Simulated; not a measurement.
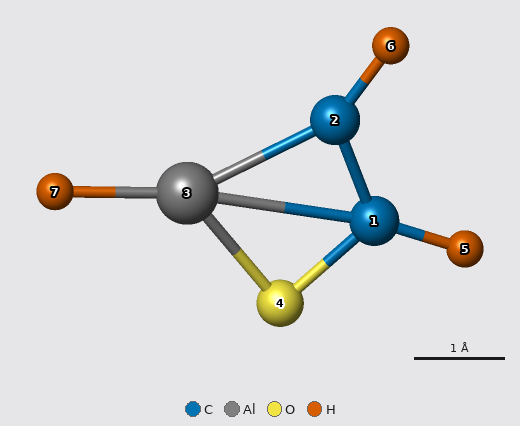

Figure 1. The input geometry (ball-and-stick view, seen at a tilt; atoms are numbered from 1 in the order of the input). Sticks mark near contacts.

Molecular dynamics, with input and output: C2H3AlO (part 1 of 4)

- system: C2H3AlO
- method: RKS r2SCAN-D4/STO-3G

It belongs to a series of runs on one base structure; here: dynamics from the start. Figures and captions count atoms from 1; the log counts them from 0 in places.

**The input**
```yaml
crystal:
  periodic: [false, false, false]
  atoms:
    - { symbol: C, position_ang: [-0.756186, 0.427494, -0.417343] }
    - { symbol: C, position_ang: [-0.002243, 0.598328, 0.705048] }
    - { symbol: Al, position_ang: [0.911294, -0.883117, 0.047883] }
    - { symbol: O, position_ang: [-0.325291, -0.68078, -1.222052] }
    - { symbol: H, position_ang: [-1.628751, 0.993365, -0.800926] }
    - { symbol: H, position_ang: [-0.14835, 1.37257, 1.457532] }
    - { symbol: H, position_ang: [2.010726, -1.89596, 0.184158] }
basis:
  gaussian: { orbitals: STO-3G }
hamiltonian:
  xc: r2scan
  dispersion: d4
md:
  timestep: 0.5
  n_steps: 250
  ensemble: nve
  temperature: 1000.0
  initial_velocities: maxwell_boltzmann
  seed: 610804
scf:
  lower_state_search: "off"
```

Launch command:
```bash
dft run input.yaml --threads 1 --pin off --max-ram 2048MiB --backend cpu --events-out ev --progress --plain --runs-dir out
```

**Output**
```
Engine: dft, aarch64-unknown-linux-gnu
Functional definition: r2SCAN
  parameter k0 = 0.174
  parameter k1 = 0.065
  parameter a1 = 4.9479
  exchange = r2scan_x(k0 = k0, k1 = k1, a1 = a1)
  correlation = r2scan_c
these checks for a lower state are left out or cut short: stability, starts, cluster_reference, orbital_swaps, neighbouring_geometries, increment
384 factors; integrals over basis functions are off by at most 1.2e-5 eV
mean field evaluation 1: about -10627.1255 eV, gradient 3.0e1 eV
mean field evaluation 2: about -10613.3979 eV, gradient 7.2e1 eV
mean field evaluation 4: about -10629.6553 eV, gradient 1.1e1 eV
mean field evaluation 8: about -10629.9390 eV, gradient 1.6e-1 eV
mean field -10629.93910790 eV, -390.6430569837 hartree, gradient 4.6e-6 eV, S^2 0.000000; 0 other end points of the search recorded, 0 dependent functions left out
the calculation of the forces begins
reference -10629.93911311 eV, -390.6430571753 hartree; 18, 18 occupied and 9, 9 virtual orbitals, 384 factors
md step     0: t =     0.00 fs  T =  1000.0 K  F+E_penalty+E_count = -10629.96683900 eV  E_kin = 0.646300 eV  conserved = -10629.32053901 eV  (13 SCF iters)
these checks for a lower state are left out or cut short: stability, starts, cluster_reference, orbital_swaps, neighbouring_geometries, increment
384 factors; integrals over basis functions are off by at most 1.2e-5 eV
mean field evaluation 16: about -10630.0133 eV, gradient 7.4e-1 eV
mean field -10629.93099239 eV, -390.6427587444 hartree, gradient 1.8e-6 eV, S^2 0.000000; 0 other end points of the search recorded, 0 dependent functions left out
the calculation of the forces begins
reference -10629.93099761 eV, -390.6427589361 hartree; 18, 18 occupied and 9, 9 virtual orbitals, 384 factors
md step     1: t =     0.50 fs  T =   987.5 K  F+E_penalty+E_count = -10629.95870302 eV  E_kin = 0.638208 eV  conserved = -10629.32049453 eV  (20 SCF iters)
[... from here on the SCF iterations and repeated set-up lines of each step are left out, up to the last step ...]
md step     2: t =     1.00 fs  T =   951.9 K  F+E_penalty+E_count = -10629.93548474 eV  E_kin = 0.615230 eV  conserved = -10629.32025428 eV  (20 SCF iters)
md step     3: t =     1.50 fs  T =   899.3 K  F+E_penalty+E_count = -10629.90113336 eV  E_kin = 0.581233 eV  conserved = -10629.31990037 eV  (20 SCF iters)
md step     4: t =     2.00 fs  T =   838.3 K  F+E_penalty+E_count = -10629.86132900 eV  E_kin = 0.541777 eV  conserved = -10629.31955245 eV  (20 SCF iters)
md step     5: t =     2.50 fs  T =   777.2 K  F+E_penalty+E_count = -10629.82163226 eV  E_kin = 0.502316 eV  conserved = -10629.31931637 eV  (20 SCF iters)
md step     6: t =     3.00 fs  T =   722.0 K  F+E_penalty+E_count = -10629.78584807 eV  E_kin = 0.466609 eV  conserved = -10629.31923928 eV  (20 SCF iters)
md step     7: t =     3.50 fs  T =   674.6 K  F+E_penalty+E_count = -10629.75529269 eV  E_kin = 0.435998 eV  conserved = -10629.31929441 eV  (20 SCF iters)
md step     8: t =     4.00 fs  T =   634.0 K  F+E_penalty+E_count = -10629.72917413 eV  E_kin = 0.409765 eV  conserved = -10629.31940928 eV  (20 SCF iters)
md step     9: t =     4.50 fs  T =   597.5 K  F+E_penalty+E_count = -10629.70568591 eV  E_kin = 0.386174 eV  conserved = -10629.31951149 eV  (20 SCF iters)
md step    10: t =     5.00 fs  T =   562.6 K  F+E_penalty+E_count = -10629.68313718 eV  E_kin = 0.363577 eV  conserved = -10629.31956034 eV  (20 SCF iters)
md step    11: t =     5.50 fs  T =   527.7 K  F+E_penalty+E_count = -10629.66061773 eV  E_kin = 0.341065 eV  conserved = -10629.31955306 eV  (20 SCF iters)
md step    12: t =     6.00 fs  T =   492.9 K  F+E_penalty+E_count = -10629.63807374 eV  E_kin = 0.318557 eV  conserved = -10629.31951663 eV  (20 SCF iters)
md step    13: t =     6.50 fs  T =   458.7 K  F+E_penalty+E_count = -10629.61594085 eV  E_kin = 0.296455 eV  conserved = -10629.31948608 eV  (21 SCF iters)
md step    14: t =     7.00 fs  T =   425.7 K  F+E_penalty+E_count = -10629.59460791 eV  E_kin = 0.275118 eV  conserved = -10629.31948975 eV  (21 SCF iters)
md step    15: t =     7.50 fs  T =   393.7 K  F+E_penalty+E_count = -10629.57395998 eV  E_kin = 0.254421 eV  conserved = -10629.31953897 eV  (21 SCF iters)
md step    16: t =     8.00 fs  T =   361.4 K  F+E_penalty+E_count = -10629.55320935 eV  E_kin = 0.233592 eV  conserved = -10629.31961753 eV  (21 SCF iters)
md step    17: t =     8.50 fs  T =   327.2 K  F+E_penalty+E_count = -10629.53113720 eV  E_kin = 0.211450 eV  conserved = -10629.31968752 eV  (21 SCF iters)
md step    18: t =     9.00 fs  T =   289.3 K  F+E_penalty+E_count = -10629.50668591 eV  E_kin = 0.186986 eV  conserved = -10629.31970028 eV  (21 SCF iters)
md step    19: t =     9.50 fs  T =   247.7 K  F+E_penalty+E_count = -10629.47971094 eV  E_kin = 0.160094 eV  conserved = -10629.31961673 eV  (21 SCF iters)
md step    20: t =    10.00 fs  T =   204.5 K  F+E_penalty+E_count = -10629.45157090 eV  E_kin = 0.132141 eV  conserved = -10629.31943029 eV  (21 SCF iters)
md step    21: t =    10.50 fs  T =   164.1 K  F+E_penalty+E_count = -10629.42522602 eV  E_kin = 0.106050 eV  conserved = -10629.31917617 eV  (21 SCF iters)
md step    22: t =    11.00 fs  T =   132.7 K  F+E_penalty+E_count = -10629.40468366 eV  E_kin = 0.085758 eV  conserved = -10629.31892593 eV  (14 SCF iters)
md step    23: t =    11.50 fs  T =   116.2 K  F+E_penalty+E_count = -10629.39387091 eV  E_kin = 0.075103 eV  conserved = -10629.31876803 eV  (14 SCF iters)
md step    24: t =    12.00 fs  T =   118.3 K  F+E_penalty+E_count = -10629.39525955 eV  E_kin = 0.076487 eV  conserved = -10629.31877254 eV  (14 SCF iters)
md step    25: t =    12.50 fs  T =   139.0 K  F+E_penalty+E_count = -10629.40877064 eV  E_kin = 0.089812 eV  conserved = -10629.31895852 eV  (14 SCF iters)
md step    26: t =    13.00 fs  T =   173.6 K  F+E_penalty+E_count = -10629.43147847 eV  E_kin = 0.112202 eV  conserved = -10629.31927612 eV  (20 SCF iters)
md step    27: t =    13.50 fs  T =   214.7 K  F+E_penalty+E_count = -10629.45836486 eV  E_kin = 0.138740 eV  conserved = -10629.31962507 eV  (20 SCF iters)
md step    28: t =    14.00 fs  T =   253.7 K  F+E_penalty+E_count = -10629.48386970 eV  E_kin = 0.163974 eV  conserved = -10629.31989591 eV  (20 SCF iters)
md step    29: t =    14.50 fs  T =   284.1 K  F+E_penalty+E_count = -10629.50360355 eV  E_kin = 0.183591 eV  conserved = -10629.32001247 eV  (20 SCF iters)
md step    30: t =    15.00 fs  T =   302.6 K  F+E_penalty+E_count = -10629.51555661 eV  E_kin = 0.195600 eV  conserved = -10629.31995652 eV  (20 SCF iters)
md step    31: t =    15.50 fs  T =   310.5 K  F+E_penalty+E_count = -10629.52043190 eV  E_kin = 0.200669 eV  conserved = -10629.31976266 eV  (20 SCF iters)
md step    32: t =    16.00 fs  T =   312.0 K  F+E_penalty+E_count = -10629.52114342 eV  E_kin = 0.201646 eV  conserved = -10629.31949761 eV  (20 SCF iters)
md step    33: t =    16.50 fs  T =   313.4 K  F+E_penalty+E_count = -10629.52177793 eV  E_kin = 0.202539 eV  conserved = -10629.31923924 eV  (20 SCF iters)
md step    34: t =    17.00 fs  T =   320.8 K  F+E_penalty+E_count = -10629.52636807 eV  E_kin = 0.207311 eV  conserved = -10629.31905708 eV  (20 SCF iters)
md step    35: t =    17.50 fs  T =   338.5 K  F+E_penalty+E_count = -10629.53778667 eV  E_kin = 0.218790 eV  conserved = -10629.31899673 eV  (20 SCF iters)
md step    36: t =    18.00 fs  T =   368.2 K  F+E_penalty+E_count = -10629.55701136 eV  E_kin = 0.237941 eV  conserved = -10629.31907085 eV  (20 SCF iters)
md step    37: t =    18.50 fs  T =   408.0 K  F+E_penalty+E_count = -10629.58292016 eV  E_kin = 0.263664 eV  conserved = -10629.31925662 eV  (20 SCF iters)
md step    38: t =    19.00 fs  T =   453.6 K  F+E_penalty+E_count = -10629.61265663 eV  E_kin = 0.293157 eV  conserved = -10629.31949988 eV  (20 SCF iters)
md step    39: t =    19.50 fs  T =   499.4 K  F+E_penalty+E_count = -10629.64246959 eV  E_kin = 0.322737 eV  conserved = -10629.31973296 eV  (20 SCF iters)
md step    40: t =    20.00 fs  T =   539.8 K  F+E_penalty+E_count = -10629.66879124 eV  E_kin = 0.348902 eV  conserved = -10629.31988877 eV  (20 SCF iters)
md step    41: t =    20.50 fs  T =   571.5 K  F+E_penalty+E_count = -10629.68927252 eV  E_kin = 0.369348 eV  conserved = -10629.31992423 eV  (20 SCF iters)
md step    42: t =    21.00 fs  T =   593.5 K  F+E_penalty+E_count = -10629.70344024 eV  E_kin = 0.383605 eV  conserved = -10629.31983570 eV  (20 SCF iters)
md step    43: t =    21.50 fs  T =   608.2 K  F+E_penalty+E_count = -10629.71271975 eV  E_kin = 0.393054 eV  conserved = -10629.31966546 eV  (19 SCF iters)
md step    44: t =    22.00 fs  T =   619.3 K  F+E_penalty+E_count = -10629.71975398 eV  E_kin = 0.400268 eV  conserved = -10629.31948563 eV  (19 SCF iters)
md step    45: t =    22.50 fs  T =   631.2 K  F+E_penalty+E_count = -10629.72728158 eV  E_kin = 0.407919 eV  conserved = -10629.31936264 eV  (19 SCF iters)
md step    46: t =    23.00 fs  T =   646.4 K  F+E_penalty+E_count = -10629.73711538 eV  E_kin = 0.417791 eV  conserved = -10629.31932468 eV  (19 SCF iters)
md step    47: t =    23.50 fs  T =   665.9 K  F+E_penalty+E_count = -10629.74971000 eV  E_kin = 0.430354 eV  conserved = -10629.31935601 eV  (19 SCF iters)
md step    48: t =    24.00 fs  T =   688.5 K  F+E_penalty+E_count = -10629.76440820 eV  E_kin = 0.444988 eV  conserved = -10629.31941987 eV  (19 SCF iters)
md step    49: t =    24.50 fs  T =   712.6 K  F+E_penalty+E_count = -10629.78003632 eV  E_kin = 0.460550 eV  conserved = -10629.31948585 eV  (19 SCF iters)
md step    50: t =    25.00 fs  T =   736.3 K  F+E_penalty+E_count = -10629.79542929 eV  E_kin = 0.475888 eV  conserved = -10629.31954153 eV  (19 SCF iters)
md step    51: t =    25.50 fs  T =   758.3 K  F+E_penalty+E_count = -10629.80968333 eV  E_kin = 0.490098 eV  conserved = -10629.31958565 eV  (19 SCF iters)
md step    52: t =    26.00 fs  T =   777.6 K  F+E_penalty+E_count = -10629.82218235 eV  E_kin = 0.502558 eV  conserved = -10629.31962397 eV  (19 SCF iters)
md step    53: t =    26.50 fs  T =   793.5 K  F+E_penalty+E_count = -10629.83249234 eV  E_kin = 0.512827 eV  conserved = -10629.31966503 eV  (20 SCF iters)
md step    54: t =    27.00 fs  T =   805.3 K  F+E_penalty+E_count = -10629.84019423 eV  E_kin = 0.520478 eV  conserved = -10629.31971598 eV  (20 SCF iters)
md step    55: t =    27.50 fs  T =   812.2 K  F+E_penalty+E_count = -10629.84471769 eV  E_kin = 0.524936 eV  conserved = -10629.31978173 eV  (20 SCF iters)
md step    56: t =    28.00 fs  T =   812.9 K  F+E_penalty+E_count = -10629.84524043 eV  E_kin = 0.525382 eV  conserved = -10629.31985826 eV  (20 SCF iters)
md step    57: t =    28.50 fs  T =   805.8 K  F+E_penalty+E_count = -10629.84074800 eV  E_kin = 0.520819 eV  conserved = -10629.31992876 eV  (20 SCF iters)
md step    58: t =    29.00 fs  T =   789.6 K  F+E_penalty+E_count = -10629.83030009 eV  E_kin = 0.510333 eV  conserved = -10629.31996707 eV  (20 SCF iters)
md step    59: t =    29.50 fs  T =   763.6 K  F+E_penalty+E_count = -10629.81345716 eV  E_kin = 0.493515 eV  conserved = -10629.31994259 eV  (20 SCF iters)
md step    60: t =    30.00 fs  T =   728.6 K  F+E_penalty+E_count = -10629.79075770 eV  E_kin = 0.470923 eV  conserved = -10629.31983463 eV  (20 SCF iters)
md step    61: t =    30.50 fs  T =   687.6 K  F+E_penalty+E_count = -10629.76403925 eV  E_kin = 0.444394 eV  conserved = -10629.31964529 eV  (20 SCF iters)
md step    62: t =    31.00 fs  T =   645.1 K  F+E_penalty+E_count = -10629.73637336 eV  E_kin = 0.416960 eV  conserved = -10629.31941318 eV  (20 SCF iters)
md step    63: t =    31.50 fs  T =   606.9 K  F+E_penalty+E_count = -10629.71143171 eV  E_kin = 0.392219 eV  conserved = -10629.31921234 eV  (20 SCF iters)
md step    64: t =    32.00 fs  T =   577.4 K  F+E_penalty+E_count = -10629.69232465 eV  E_kin = 0.373197 eV  conserved = -10629.31912769 eV  (20 SCF iters)
md step    65: t =    32.50 fs  T =   558.7 K  F+E_penalty+E_count = -10629.68030179 eV  E_kin = 0.361089 eV  conserved = -10629.31921244 eV  (20 SCF iters)
md step    66: t =    33.00 fs  T =   548.5 K  F+E_penalty+E_count = -10629.67395718 eV  E_kin = 0.354503 eV  conserved = -10629.31945398 eV  (20 SCF iters)
md step    67: t =    33.50 fs  T =   541.0 K  F+E_penalty+E_count = -10629.66944726 eV  E_kin = 0.349674 eV  conserved = -10629.31977361 eV  (20 SCF iters)
md step    68: t =    34.00 fs  T =   528.6 K  F+E_penalty+E_count = -10629.66171569 eV  E_kin = 0.341655 eV  conserved = -10629.32006113 eV  (21 SCF iters)
md step    69: t =    34.50 fs  T =   504.4 K  F+E_penalty+E_count = -10629.64619598 eV  E_kin = 0.325973 eV  conserved = -10629.32022331 eV  (21 SCF iters)
md step    70: t =    35.00 fs  T =   464.3 K  F+E_penalty+E_count = -10629.62029104 eV  E_kin = 0.300081 eV  conserved = -10629.32020989 eV  (21 SCF iters)
md step    71: t =    35.50 fs  T =   408.7 K  F+E_penalty+E_count = -10629.58418019 eV  E_kin = 0.264158 eV  conserved = -10629.32002171 eV  (21 SCF iters)
md step    72: t =    36.00 fs  T =   342.1 K  F+E_penalty+E_count = -10629.54081405 eV  E_kin = 0.221110 eV  conserved = -10629.31970379 eV  (21 SCF iters)
md step    73: t =    36.50 fs  T =   272.1 K  F+E_penalty+E_count = -10629.49520444 eV  E_kin = 0.175874 eV  conserved = -10629.31933021 eV  (21 SCF iters)
md step    74: t =    37.00 fs  T =   207.7 K  F+E_penalty+E_count = -10629.45325356 eV  E_kin = 0.134268 eV  conserved = -10629.31898560 eV  (21 SCF iters)
md step    75: t =    37.50 fs  T =   157.3 K  F+E_penalty+E_count = -10629.42039161 eV  E_kin = 0.101639 eV  conserved = -10629.31875218 eV  (21 SCF iters)
md step    76: t =    38.00 fs  T =   126.3 K  F+E_penalty+E_count = -10629.40029060 eV  E_kin = 0.081605 eV  conserved = -10629.31868605 eV  (14 SCF iters)
md step    77: t =    38.50 fs  T =   116.4 K  F+E_penalty+E_count = -10629.39399843 eV  E_kin = 0.075201 eV  conserved = -10629.31879785 eV  (14 SCF iters)
md step    78: t =    39.00 fs  T =   124.9 K  F+E_penalty+E_count = -10629.39978512 eV  E_kin = 0.080740 eV  conserved = -10629.31904545 eV  (21 SCF iters)
md step    79: t =    39.50 fs  T =   146.2 K  F+E_penalty+E_count = -10629.41381246 eV  E_kin = 0.094470 eV  conserved = -10629.31934288 eV  (21 SCF iters)
md step    80: t =    40.00 fs  T =   173.1 K  F+E_penalty+E_count = -10629.43146457 eV  E_kin = 0.111874 eV  conserved = -10629.31959026 eV  (20 SCF iters)
md step    81: t =    40.50 fs  T =   199.9 K  F+E_penalty+E_count = -10629.44888164 eV  E_kin = 0.129169 eV  conserved = -10629.31971253 eV  (20 SCF iters)
md step    82: t =    41.00 fs  T =   223.4 K  F+E_penalty+E_count = -10629.46410375 eV  E_kin = 0.144412 eV  conserved = -10629.31969166 eV  (20 SCF iters)
md step    83: t =    41.50 fs  T =   244.1 K  F+E_penalty+E_count = -10629.47734497 eV  E_kin = 0.157772 eV  conserved = -10629.31957343 eV  (20 SCF iters)
md step    84: t =    42.00 fs  T =   264.4 K  F+E_penalty+E_count = -10629.49029884 eV  E_kin = 0.170856 eV  conserved = -10629.31944333 eV  (20 SCF iters)
md step    85: t =    42.50 fs  T =   287.0 K  F+E_penalty+E_count = -10629.50485615 eV  E_kin = 0.185479 eV  conserved = -10629.31937733 eV  (20 SCF iters)
md step    86: t =    43.00 fs  T =   313.4 K  F+E_penalty+E_count = -10629.52196492 eV  E_kin = 0.202566 eV  conserved = -10629.31939931 eV  (20 SCF iters)
md step    87: t =    43.50 fs  T =   343.2 K  F+E_penalty+E_count = -10629.54126482 eV  E_kin = 0.221791 eV  conserved = -10629.31947400 eV  (20 SCF iters)
md step    88: t =    44.00 fs  T =   374.6 K  F+E_penalty+E_count = -10629.56160829 eV  E_kin = 0.242072 eV  conserved = -10629.31953654 eV  (21 SCF iters)
md step    89: t =    44.50 fs  T =   406.1 K  F+E_penalty+E_count = -10629.58202904 eV  E_kin = 0.262493 eV  conserved = -10629.31953653 eV  (21 SCF iters)
md step    90: t =    45.00 fs  T =   437.9 K  F+E_penalty+E_count = -10629.60250321 eV  E_kin = 0.283037 eV  conserved = -10629.31946651 eV  (21 SCF iters)
md step    91: t =    45.50 fs  T =   471.5 K  F+E_penalty+E_count = -10629.62407189 eV  E_kin = 0.304710 eV  conserved = -10629.31936150 eV  (21 SCF iters)
md step    92: t =    46.00 fs  T =   509.1 K  F+E_penalty+E_count = -10629.64831173 eV  E_kin = 0.329033 eV  conserved = -10629.31927857 eV  (21 SCF iters)
md step    93: t =    46.50 fs  T =   552.7 K  F+E_penalty+E_count = -10629.67645692 eV  E_kin = 0.357187 eV  conserved = -10629.31927016 eV  (20 SCF iters)
md step    94: t =    47.00 fs  T =   602.2 K  F+E_penalty+E_count = -10629.70858239 eV  E_kin = 0.389219 eV  conserved = -10629.31936353 eV  (20 SCF iters)
md step    95: t =    47.50 fs  T =   655.5 K  F+E_penalty+E_count = -10629.74317592 eV  E_kin = 0.423626 eV  conserved = -10629.31954989 eV  (20 SCF iters)
md step    96: t =    48.00 fs  T =   707.8 K  F+E_penalty+E_count = -10629.77725470 eV  E_kin = 0.457465 eV  conserved = -10629.31979014 eV  (20 SCF iters)
md step    97: t =    48.50 fs  T =   753.4 K  F+E_penalty+E_count = -10629.80697804 eV  E_kin = 0.486954 eV  conserved = -10629.32002428 eV  (20 SCF iters)
md step    98: t =    49.00 fs  T =   786.6 K  F+E_penalty+E_count = -10629.82859286 eV  E_kin = 0.508407 eV  conserved = -10629.32018552 eV  (20 SCF iters)
md step    99: t =    49.50 fs  T =   803.4 K  F+E_penalty+E_count = -10629.83948133 eV  E_kin = 0.519264 eV  conserved = -10629.32021685 eV  (20 SCF iters)
md step   100: t =    50.00 fs  T =   803.0 K  F+E_penalty+E_count = -10629.83905124 eV  E_kin = 0.518962 eV  conserved = -10629.32008960 eV  (20 SCF iters)
md step   101: t =    50.50 fs  T =   788.1 K  F+E_penalty+E_count = -10629.82917596 eV  E_kin = 0.509355 eV  conserved = -10629.31982102 eV  (20 SCF iters)
md step   102: t =    51.00 fs  T =   765.0 K  F+E_penalty+E_count = -10629.81391443 eV  E_kin = 0.494432 eV  conserved = -10629.31948233 eV  (20 SCF iters)
md step   103: t =    51.50 fs  T =   741.5 K  F+E_penalty+E_count = -10629.79839555 eV  E_kin = 0.479206 eV  conserved = -10629.31918909 eV  (20 SCF iters)
md step   104: t =    52.00 fs  T =   724.1 K  F+E_penalty+E_count = -10629.78706885 eV  E_kin = 0.468014 eV  conserved = -10629.31905464 eV  (20 SCF iters)
md step   105: t =    52.50 fs  T =   716.2 K  F+E_penalty+E_count = -10629.78199153 eV  E_kin = 0.462857 eV  conserved = -10629.31913434 eV  (20 SCF iters)
md step   106: t =    53.00 fs  T =   715.8 K  F+E_penalty+E_count = -10629.78199992 eV  E_kin = 0.462609 eV  conserved = -10629.31939049 eV  (20 SCF iters)
md step   107: t =    53.50 fs  T =   717.3 K  F+E_penalty+E_count = -10629.78327403 eV  E_kin = 0.463566 eV  conserved = -10629.31970840 eV  (20 SCF iters)
md step   108: t =    54.00 fs  T =   713.4 K  F+E_penalty+E_count = -10629.78105499 eV  E_kin = 0.461099 eV  conserved = -10629.31995612 eV  (20 SCF iters)
md step   109: t =    54.50 fs  T =   698.8 K  F+E_penalty+E_count = -10629.77164862 eV  E_kin = 0.451604 eV  conserved = -10629.32004412 eV  (20 SCF iters)
md step   110: t =    55.00 fs  T =   671.3 K  F+E_penalty+E_count = -10629.75379563 eV  E_kin = 0.433838 eV  conserved = -10629.31995761 eV  (20 SCF iters)
md step   111: t =    55.50 fs  T =   633.1 K  F+E_penalty+E_count = -10629.72892716 eV  E_kin = 0.409182 eV  conserved = -10629.31974523 eV  (20 SCF iters)
md step   112: t =    56.00 fs  T =   589.4 K  F+E_penalty+E_count = -10629.70043542 eV  E_kin = 0.380948 eV  conserved = -10629.31948762 eV  (20 SCF iters)
md step   113: t =    56.50 fs  T =   546.5 K  F+E_penalty+E_count = -10629.67243723 eV  E_kin = 0.353175 eV  conserved = -10629.31926173 eV  (21 SCF iters)
md step   114: t =    57.00 fs  T =   509.7 K  F+E_penalty+E_count = -10629.64856594 eV  E_kin = 0.329448 eV  conserved = -10629.31911814 eV  (21 SCF iters)
md step   115: t =    57.50 fs  T =   482.9 K  F+E_penalty+E_count = -10629.63115374 eV  E_kin = 0.312077 eV  conserved = -10629.31907698 eV  (21 SCF iters)
md step   116: t =    58.00 fs  T =   466.9 K  F+E_penalty+E_count = -10629.62090515 eV  E_kin = 0.301774 eV  conserved = -10629.31913066 eV  (21 SCF iters)
md step   117: t =    58.50 fs  T =   460.7 K  F+E_penalty+E_count = -10629.61700143 eV  E_kin = 0.297748 eV  conserved = -10629.31925351 eV  (21 SCF iters)
```

Timing: the r2SCAN-D4/STO-3G dynamics run behind this (7 atoms in its input) took 4.8 min on one thread of Arm Neoverse V2, with a peak memory of 0.083 GiB. The host was shared with other jobs. The program was a development build.
